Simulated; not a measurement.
# Quasiparticle gap of GaP (zincblende (110) film, 7 layers)

Wanted: the fundamental gap of GaP (zincblende (110) film, 7 layers) with a many-body correction, and what it costs.

Method: LDA, then G0W0 on it, plane waves, PAW.

## (1) Starting point

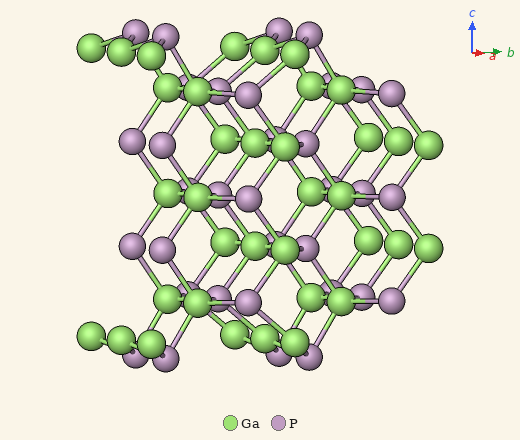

The cell as given, from the side, with the c axis up (gallium green, phosphorus pink). 2×2×1 cells are drawn. Some periodic images of atoms are drawn too.

The cell holds 14 atoms: 7 Ga and 7 P. Cell: a = 3.854 Å, b = 5.450 Å, c = 46.700 Å, α = 90.0°, β = 90.0°, γ = 90.0°. It derives from GaP. Vacuum lies along c.

The structure was relaxed with LDA (ions only). The runs that relaxed it are not among those shown. The default PAW set here is soft_2. Its files were made with PBE. The Coulomb interaction is cut off across the vacuum.

## (2) The LDA band structure

The cheap functional maps the bands first; the places of the edges decide which points the dearer methods must see.

This step: DFT, LDA, plane waves, PAW.

Contents of input.yaml:

```yaml
crystal:
  lattice:
    - [3.8540855109, 0.0, 0.0]
    - [0.0, 5.4505, 0.0]
    - [0.0, 0.0, 46.7]
  atoms:
    - { symbol: Ga, position: [0.0, 0.0574055427, 0.387513044] }
    - { symbol: P, position: [0.5, 0.2617160879, 0.3743687915] }
    - { symbol: Ga, position: [0.5, 0.4851142704, 0.4174426372] }
    - { symbol: P, position: [0.0, 0.7319838638, 0.4190356087] }
    - { symbol: Ga, position: [0.0, -0.0107155935, 0.4597507363] }
    - { symbol: P, position: [0.5, 0.2384799374, 0.4591019747] }
    - { symbol: Ga, position: [0.5, 0.487015628, 0.5] }
    - { symbol: P, position: [0.0, 0.7350161543, 0.5] }
    - { symbol: Ga, position: [0.0, -0.0107155935, 0.5402492637] }
    - { symbol: P, position: [0.5, 0.2384799374, 0.5408980253] }
    - { symbol: Ga, position: [0.5, 0.4851142704, 0.5825573628] }
    - { symbol: P, position: [0.0, 0.7319838638, 0.5809643913] }
    - { symbol: Ga, position: [0.0, 0.0574055427, 0.612486956] }
    - { symbol: P, position: [0.5, 0.2617160879, 0.6256312085] }
  periodic: [true, true, false]
kpoints:
  mp_grid: { grid: [6, 4, 1] }
  band_path:
    path: [[0, 0, 0], [0.5, 0, 0], [0.5, 0.5, 0], [0, 0.5, 0], [0, 0, 0]]
    npoints: 6
hamiltonian:
  xc: lda
scf:
  occupations: { method: fermi_dirac, width: 0.02 }
  n_extra_bands: 8
output:
  eigenvalues: true
  write_density: true
  write_potential: true
  elf: true
  volumetric_format: npy
```

Started as:

```bash
$ dft run input.yaml --threads 3 --pin off --max-ram 64512MiB --backend cuda --events-out ev --progress --plain --runs-dir out --devices 1 --max-vram 24GiB  # rebuilt from the run's record
```

Numbers of over 12 decimals in the logs are rounded to 6 here.

The log of the run:

```text
scf.n_extra_bands = 8 over 63 filled bands (N_el = 126.0): the run solves 71 bands
GPUs: using 1 of 1 available (devices: 1).
Engine: dft, x86_64-unknown-linux-gnu
Pseudopotentials: kind: paw
Pseudopotential: Ga, paw, valence charge 13, recommended cutoff 420 eV (normal), Ga.paw
Pseudopotential: P, paw, valence charge 5, recommended cutoff 420 eV (normal), P.paw
Functional definition: SPW92
  exchange = slater_x
  correlation = pw_c
device memory: the entry about to start is reckoned to put 7.8 GiB on a device that reports 70.6 GiB free (of which the cap on the GPU budget leaves the run 24.0 GiB)
GPU FFT provider: cuFFT
GPU libraries: cuBLAS 13.8.2, cuFFT 12.4.0, cuSOLVER 12.3.4
Crystal: 14 atoms, lattice volume = 981.013 Å³
Basis set: ecut = 420 eV, 19215 PW (Γ)
Bands: 71, of which v1, the nominal top of the filled ones, is band 63 counted from 1 (62 counted from 0)
Symmetry: 4 space group operations
Space group: Pmm2 (ITA 25), of the structure as read, at distance tolerance 9.9e-5 Å
k-points: 12 of 24 (time reversal used)
Non-local potential: Ga, projectors of the file, l = 0: 2, l = 1: 2, l = 2: 3, l = 3: 1
Non-local potential: P, projectors of the file, l = 0: 2, l = 1: 2, l = 2: 2
PAW form: soft (Blöchl's): semilocal exchange-correlation on the pseudo side does not see the compensation charge
PAW frozen core: Ga, regenerated for the run's functional, and the local potential with it (the file was generated under x = pbe(κ = 0.804, μ = 0.219515), c = pbe(β = 0.066725))
PAW frozen core: P, regenerated for the run's functional, and the local potential with it (the file was generated under x = pbe(κ = 0.804, μ = 0.219515), c = pbe(β = 0.066725))
PAW one-centre angular grid: Ga, 590 points (default); XC on 64 Gauss nodes
PAW one-centre angular grid: P, 110 points (default); XC on 64 Gauss nodes
Initial density: superposition of atomic densities (neutral atoms: chi_scale 0, normalization atom), corrected by the library's trained network
Initial wavefunctions: pseudopotential atomic-orbital guess
GPU buffer pool allocated for 345600 grid points (all kernels)
GPU transforms: local potential and band sums: pruned to the plane-wave sphere, on 25×40×320
Functional: x = slater, c = lda
SCF iter   1: F=—  HF=-31033.737979 eV  |F-HF|=—  |Δ(HF+E_count)|=         —  Δρ=3.42e-3  dr2=1.23e-1  ethr=1.77e-3  ⟨swp⟩=10.8  Hψ=5036  notcnv=0  defer=1
preconditioner: auto → Resta (q_TF=auto, 1.938 Å⁻¹)  ε∞=2.0  [insulator: Δε(μ)=0.753 eV  Ē_g=12.992 eV  σ=0.020 eV  W_gap=1.00  n_scr=104 (ndim 8)  ℏωp=13.3 eV  f_vac=0.686  D(μ)=0.00/eV (n_scr^D=0)  ε∞_Penn≈2.0  vacuum switching on, ρ_ref=1.2e-2 e/Å³]
SCF iter   2: F=—  HF=-31033.706191 eV  |F-HF|=—  |Δ(HF+E_count)|=   3.18e-2  Δρ=1.58e-3  dr2=5.45e-2  ethr=9.77e-5  ⟨swp⟩=4.5  Hψ=1935  notcnv=0  defer=22
SCF iter   3: F=—  HF=-31033.704838 eV  |F-HF|=—  |Δ(HF+E_count)|=   1.35e-3  Δρ=8.85e-4  dr2=4.53e-2  ethr=4.33e-5  ⟨swp⟩=4.6  Hψ=1243  notcnv=0  defer=22
SCF iter   4: F=—  HF=-31033.699539 eV  |F-HF|=—  |Δ(HF+E_count)|=   5.30e-3  Δρ=3.00e-4  dr2=5.87e-4  ethr=3.59e-5  ⟨swp⟩=3.5  Hψ=1203  notcnv=0  defer=23
SCF iter   5: F=—  HF=-31033.699178 eV  |F-HF|=—  |Δ(HF+E_count)|=   3.61e-4  Δρ=6.98e-5  dr2=9.07e-5  ethr=4.66e-7  ⟨swp⟩=3.5  Hψ=2216  notcnv=0  defer=23
SCF iter   6: F=—  HF=-31033.699370 eV  |F-HF|=—  |Δ(HF+E_count)|=   1.92e-4  Δρ=2.50e-5  dr2=9.82e-6  ethr=7.20e-8  ⟨swp⟩=2.7  Hψ=1821  notcnv=0  defer=23
SCF iter   7: F=—  HF=-31033.699369 eV  |F-HF|=—  |Δ(HF+E_count)|=   5.98e-7  Δρ=7.76e-6  dr2=1.52e-6  ethr=7.79e-9  ⟨swp⟩=3.0  Hψ=1878  notcnv=0  defer=23
SCF iter   8: F=—  HF=-31033.699369 eV  |F-HF|=—  |Δ(HF+E_count)|=   1.46e-7  Δρ=2.74e-6  dr2=1.13e-7  ethr=1.21e-9  ⟨swp⟩=2.7  Hψ=1577  notcnv=0  defer=23
SCF iter   9: F=-31033.699369 eV  HF=-31033.699369 eV  |F-HF|=1.61e-8  |Δ(HF+E_count)|=   3.21e-9  Δρ=1.31e-6  dr2=2.10e-8  ethr=7.94e-11  ⟨swp⟩=12.8  Hψ=2999  notcnv=0
SCF 1 converged in 9 iterations: F = -31033.699369 eV  dr2 = 2.10e-8
  greatest PAW one-centre occupation: 0.995 electrons in one spin orbital (limit 2), on the Ga atom at site 0 (counted from 0), in its partial waves of l = 2
device memory: the entry about to start is reckoned to put 5.3 GiB on a device that reports 73.4 GiB free (of which the cap on the GPU budget leaves the run 23.9 GiB)
NSCF: frozen V_eff on 25 k-points
WARN: The output density's exchange-correlation potential varies sharply where the density is thin. Do not read a vacuum level from v_tot or v_xc, or from such a field of the output density. On a cell that repeats whose density bears no net charge and no dipole along the vacuum's axis use v_es (v_loc + v_h of the components); under efield.dipole_correction with no amplitude use v_es + v_field, which holds any externa [...]
SCF converged after 9 iterations
Free energy (F): -31033.699369 eV
Harris-Foulkes:  -31033.699369 eV  (|F-HF|=1.61e-8)
Internal energy: -31033.699369 eV  (E = F + TS)
E sigma→0 (E₀):  -31033.699369 eV
Fermi energy:    -5.116965 eV
--- Per-component energies (eV) ---
  E_band       = -1997.459582
  E_kinetic    = 1304.322274
  E_local      = -520474.747637  (includes V_loc(G=0)·N_el)
  E_nonlocal   = 3232.550838
  E_hartree    = 258862.915776
  E_xc         = -909.018332
  E_vxc        = -835.024927  (∫ρ·V_xc dr)
  E_paw        = -17167.460124  (= ΣΔE_a)
  E_vpaw       = -2950.425029  (= ΣTr[D̂ρ^β])
  E_aug_tail   = -0.000812  (compensation charges beyond the density's cutoff)
  E_ewald      = 244104.817829
  E_core_change = 12.920820  (= ΣΔE_core)
  E_smearing   = -0.000000  (= −TS)
  E_closure    = 0.000000  (closes the sum)
  Σ components = -31033.699369   (vs F -31033.699369, Δ=0.00e0)
--- Band table (eV; the first three rows and the last of 12) ---
[... rows of the band table ...]
```

It took 10 s on 1 × NVIDIA H100 80GB HBM3 (shared by 3 runs) with 3 threads of AMD EPYC 7R13 (Zen 3), shared host; peak memory 1.4 GiB; 7 s of CPU time.

Numbers from this step:

* filled bands: 63
* gap: 0.8562 eV
* valence top at: Γ
* conduction bottom at: X
* least direct gap: 1.520 eV
* cell height: 46.7 Å
* thickness between outer atoms: 11.73 Å
* ionisation potential (top face): 5.545 eV
* electron affinity (top face): 4.689 eV

The gap is indirect, with the least direct gap 0.66 eV higher.

The electronic bands at the labelled points (eV, zero at the top of the highest nominally filled band):

| point | band 60 | band 61 | band 62 | band 63 | band 64 | band 65 | band 66 | band 67 |
| --- | --- | --- | --- | --- | --- | --- | --- | --- |
| Γ | -0.26 | -0.18 | -0.17 | 0.00 | 1.55 | 1.77 | 1.78 | 2.37 |
| X | -1.73 | -1.45 | -0.97 | -0.66 | 0.86 | 1.26 | 1.81 | 2.12 |
| S | -1.38 | -1.23 | -0.75 | -0.51 | 1.41 | 2.09 | 2.42 | 3.12 |
| Y | -1.09 | -1.00 | -0.80 | -0.61 | 1.37 | 1.77 | 1.86 | 2.34 |
| Γ | -0.26 | -0.18 | -0.17 | 0.00 | 1.55 | 1.77 | 1.78 | 2.37 |

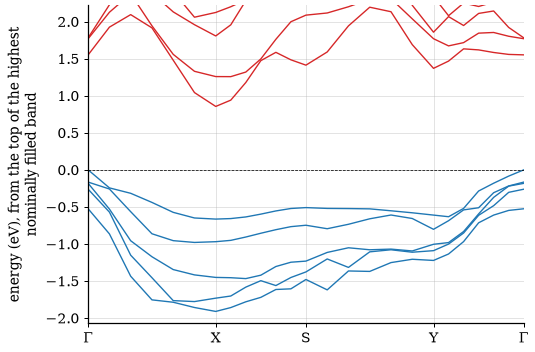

Electronic bands along the path; lines of filled and empty bands in two colours.

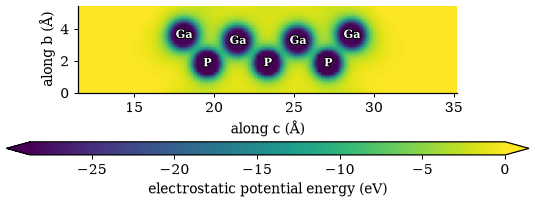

Electrostatic potential energy in the cb plane at fractional x = 0.000, with atoms of Ga and P within 0.2 Å of it. With pseudopotentials it is smooth inside the atoms' cores, unlike the true potential. The map starts off the cell's origin, so that atoms lie inside it. The far vacuum is left out of the map.

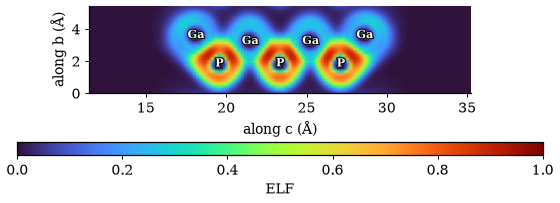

ELF in the cb plane at fractional x = 0.000, with atoms of Ga and P within 0.2 Å of it. It is the smooth field of the valence electrons, not physical close to the nuclei. The map starts off the cell's origin, so that atoms lie inside it. The far vacuum is left out of the map.

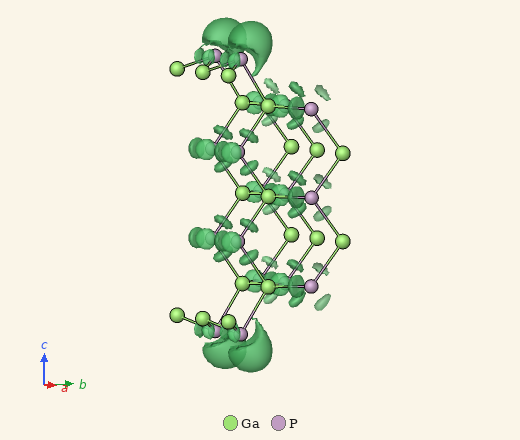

Surface of ELF = 0.85. 2×1×1 cells are drawn.

## (3) The quasiparticle correction

G0W0 replaces the xc potential by the self-energy, built once from these orbitals. Only a window of levels is corrected, while the sums run over the empty bands that the input names.

This step: G0W0 on LDA, plane waves, PAW.

Changes to input.yaml since step 2:

```diff
@@ -23,5 +23,2 @@
   mp_grid: { grid: [6, 4, 1] }
-  band_path:
-    path: [[0, 0, 0], [0.5, 0, 0], [0.5, 0.5, 0], [0, 0.5, 0], [0, 0, 0]]
-    npoints: 6
 hamiltonian:
@@ -29,9 +26,9 @@
 scf:
-  occupations: { method: fermi_dirac, width: 0.02 }
-  n_extra_bands: 8
-output:
-  eigenvalues: true
-  write_density: true
-  write_potential: true
-  elf: true
-  volumetric_format: npy
+  occupations: { method: fixed }
+  convergence: { dr2_threshold: 1.0e-10 }
+gw:
+  n_empty_bands: 1035
+  ecut_chi: 60.0
+  qp_bands: [v2, c2]
+  qp_kpoints: band_edges
+  screening: { model: contour_deformation }
```

The log of the run:

```text
GPUs: using 1 of 1 available (devices: 1).
[...]
GPU FFT provider: cuFFT
GPU libraries: cuBLAS 13.8.2, cuFFT 12.4.0, cuSOLVER 12.3.4
Crystal: 14 atoms, lattice volume = 981.013 Å³
Basis set: ecut = 420 eV, 19215 PW (Γ)
Bands: 77, of which v1, the nominal top of the filled ones, is band 63 counted from 1 (62 counted from 0)
Symmetry: 4 space group operations
[...]
k-points: 12 of 24 (time reversal used)
[...]
GPU buffer pool allocated for 345600 grid points (all kernels)
[...]
SCF iter   1: F=—  HF=-31033.736317 eV  |F-HF|=—  |Δ(HF+E_count)|=         —  Δρ=3.43e-3  dr2=1.25e-1  ethr=1.77e-3  ⟨swp⟩=6.5  Hψ=4332  notcnv=0  defer=141
[...]
SCF iter  12: F=-31033.699369 eV  HF=-31033.699369 eV  |F-HF|=7.17e-10  |Δ(HF+E_count)|=  7.17e-10  Δρ=3.31e-8  dr2=1.44e-11  ethr=1.00e-12  ⟨swp⟩=18.7  Hψ=5652  notcnv=0
SCF 1 converged in 12 iterations: F = -31033.699369 eV  dr2 = 1.44e-11
[...]
NSCF: frozen V_eff on 12 k-points
the band table was solved once the SCF had ended and its energy, with any forces and stress, was formed, with the checks that follow a solve (4361 applications of the Hamiltonian). They found nothing against the state; the energy, forces and stress were not computed again (output.eigenvalues in the input reference)
[...]
G₀W₀ screening: q 1/12
[... further progress lines ...]
SCF converged after 12 iterations
Free energy (F): -31033.699369 eV
[...]
Internal energy: -31033.699369 eV  (E = F + TS)
E sigma→0 (E₀):  -31033.699369 eV
Fermi energy:    -5.545087 eV
[...]
--- Band table (eV; the first three rows and the last of 12) ---
[... rows of the band table ...]
  ° read free of the cell's end (the report's vacuum.weakly_bound_levels)
--- G₀W₀: contour deformation, 7 samples at zero and on the imaginary axis and 1 off it, 24 q-points, 1035 empty bands' worth ---
  eigenvalues of the whole cell's RPA ε∞ on this k-mesh (on a slab, of 1 + 4πα/V) = 1.2669, 3.7609, 4.5604; static W/v taken at q = 0 is 0.401778
  gw.qp_kpoints: band_edges: 7 of 12 stored k-points solved, in 1 pass; an edge of the gap read off the rows below is read off those points alone
    valence top: of the k-points left out ik 8 came nearest to being solved in a further pass, in band 63 (counted from 1, as in the quasiparticle table): it holds the edge there only if its correction is more favourable than any solved in that band by at least 0.522 eV; those differ by 0.109 eV
    conduction bottom: of the k-points left out ik 10 came nearest to being solved in a further pass, in band 64 (counted from 1, as in the quasiparticle table): it holds the edge there only if its correction is more favourable than any solved in that band by at least 0.617 eV; those differ by 0.222 eV
    ik  band        ε_KS         Σx   Σc(E_QP)       V_xc       Z   E_QP_lin       E_QP  E_QP is
     0    62     -5.7096   -17.0337     1.3398   -15.4771  0.7482    -5.9273    -5.9265  root
     0    63     -5.5451   -17.0898     1.2763   -15.6133  0.7533    -5.7460    -5.7453  root
     0    64     -3.9935    -7.5938    -3.5462   -11.6874  0.7704    -3.4403    -3.4461  root
     0    65     -3.7749    -9.1835    -3.4659   -13.4392  0.7634    -2.9713    -2.9851  root
     1    62     -6.0566   -15.9460     1.4715   -14.2119  0.7379    -6.3206    -6.3191  root
     1    63     -5.8306   -16.2740     1.3555   -14.7028  0.7420    -6.0472    -6.0463  root
     1    64     -3.9257    -7.7548    -3.4929   -11.8623  0.7663    -3.3035    -3.3112  root
     1    65     -3.6998    -8.3856    -3.5342   -12.6194  0.7597    -2.9892    -3.0003  root
     2    62     -6.3468   -15.7129     1.5985   -13.8296  0.7261    -6.6336    -6.6316  root
     2    63     -6.1553   -15.9502     1.5632   -14.1293  0.7317    -6.4145    -6.4129  root
     2    64     -4.1748    -8.2941    -3.4355   -12.4570  0.7661    -3.4365    -3.4475  root
     2    65     -3.7749    -8.8570    -3.5391   -13.1559  0.7638    -3.0025    -3.0152  root
     3    62     -6.1094   -15.9685     1.4904   -14.1967  0.7362    -6.3925    -6.3907  root
     3    63     -5.8613   -15.7289     1.3850   -14.0855  0.7398    -6.1211    -6.1198  root
     3    64     -3.4498    -7.5509    -3.5688   -11.7155  0.7548    -2.8448    -2.8541  root
     3    65     -3.1698    -7.8991    -3.6947   -12.2441  0.7496    -2.5086    -2.5196  root
     4    62     -5.9394   -16.2980     1.4037   -14.6568  0.7436    -6.1779    -6.1768  root
     4    63     -5.8283   -16.0907     1.4392   -14.3969  0.7373    -6.0842    -6.0829  root
     4    64     -3.5128    -7.6367    -3.5580   -11.8209  0.7566    -2.8765    -2.8867  root
     4    65     -3.1784    -7.6728    -3.6360   -11.9529  0.7487    -2.5228    -2.5343  root
     9    62     -6.5145   -15.0328     1.8652   -12.8052  0.7078    -6.8816    -6.8769  root
     9    63     -6.2094   -15.3763     1.6950   -13.3721  0.7203    -6.5213    -6.5187  root
     9    64     -4.6889    -7.1020    -3.3522   -10.9597  0.7669    -4.1784    -4.1834  root
     9    65     -4.2864    -7.3775    -3.3906   -11.3259  0.7599    -3.7218    -3.7287  root
    11    62     -6.2924   -15.7518     1.6682   -13.7848  0.7277    -6.5935    -6.5913  root
    11    63     -6.0539   -15.6423     1.6786   -13.6693  0.7241    -6.3505    -6.3483  root
    11    64     -4.1317    -8.2070    -3.4720   -12.3730  0.7618    -3.4270    -3.4376  root
    11    65     -3.4572    -7.9117    -3.5988   -12.1559  0.7471    -2.7993    -2.8119  root
```

Wall time 1.9 min (1 × NVIDIA H100 80GB HBM3 (shared by 3 runs) with 3 threads); peak memory 7.8 GiB.

Numbers from this step:

| Item | Value |
| --- | --- |
| bands summed | 1098 |
| plane waves in the screening matrix | 1045 |
| q-points in the mesh | 24 |
| G0W0 gap on the mesh | 1.562 eV |
| k of the valence top | 0, 0, 0 |
| k of the conduction bottom | -0.5, 0, 0 |
| starting gap on the mesh | 0.8562 eV |
| Z at the valence top | 0.7533 |
| Z at the conduction bottom | 0.7669 |
| least direct G0W0 gap on the computed points | 2.299 eV |

The gap on the mesh goes from 0.86 eV to 1.56 eV, a correction of +0.71 eV. Between the two edge states, bare exchange in place of the xc potential would open the gap by 5.33 eV, and correlation takes back 4.63 eV.

Limits: finite bands, cutoff and mesh; coarse mesh for a sheet; no spin-orbit coupling. v1 is the top filled band, c1 the lowest empty one. The levels before and after the correction (eV, zero at the valence-band top of each column):

|  | conduction bottom | valence top |
| --- | --- | --- |
| Kohn-Sham | 0.86 | 0.00 |
| G0W0 | 1.56 | 0.00 |

|  | level | occupation | energy (eV) |
| --- | --- | --- | --- |
| Kohn-Sham | Γ v2 | 2 | -0.165 |
| Kohn-Sham | Γ v1 | 2 | 0.000 |
| Kohn-Sham | Γ c1 | 0 | 1.552 |
| Kohn-Sham | Γ c2 | 0 | 1.770 |
| Kohn-Sham | (-0.5 0 0) v2 | 2 | -0.969 |
| Kohn-Sham | (-0.5 0 0) v1 | 2 | -0.664 |
| Kohn-Sham | (-0.5 0 0) c1 | 0 | 0.856 |
| Kohn-Sham | (-0.5 0 0) c2 | 0 | 1.259 |
| G0W0 | Γ v2 | 2 | -0.181 |
| G0W0 | Γ v1 | 2 | 0.000 |
| G0W0 | Γ c1 | 0 | 2.299 |
| G0W0 | Γ c2 | 0 | 2.760 |
| G0W0 | (-0.5 0 0) v2 | 2 | -1.132 |
| G0W0 | (-0.5 0 0) v1 | 2 | -0.773 |
| G0W0 | (-0.5 0 0) c1 | 0 | 1.562 |
| G0W0 | (-0.5 0 0) c2 | 0 | 2.017 |

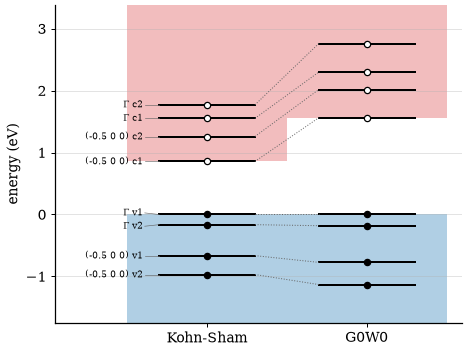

Levels before and after the correction. Shaded: valence and conduction bands. Filled marks are occupied levels, open marks empty ones.

How the two edges are built up, in eV (the quasiparticle level is the starting level plus Σx plus Σc less Vxc):

| run | edge | start | Σx | Σc | Vxc | Z | QP |
| --- | --- | --- | --- | --- | --- | --- | --- |
| G0W0 | valence top | -5.55 | -17.09 | 1.28 | -15.61 | 0.75 | -5.75 |
| G0W0 | conduction bottom | -4.69 | -7.10 | -3.35 | -10.96 | 0.77 | -4.18 |

(Continued in part 2 of 2.)

[Paths, hosts, dates, memory and timing lines, banners, echoed tables and standing remarks are left out of the program output.]

[Logs are printed without paths, hosts, clocks, repeated set-up lines and the standing remarks that a program may print on its own settings, such as how far it seeks lower states.]

[Runs of the session that timed out or met a known fault of the program may be left out.]

[Cells called generated may have been cut or substituted from an entry of the Crystallography Open Database or the Materials Project.]

[Hosts, paths, dates, database ids (printed as entryN), source tags and the programs' standing remarks are cut or masked in the printed files.]
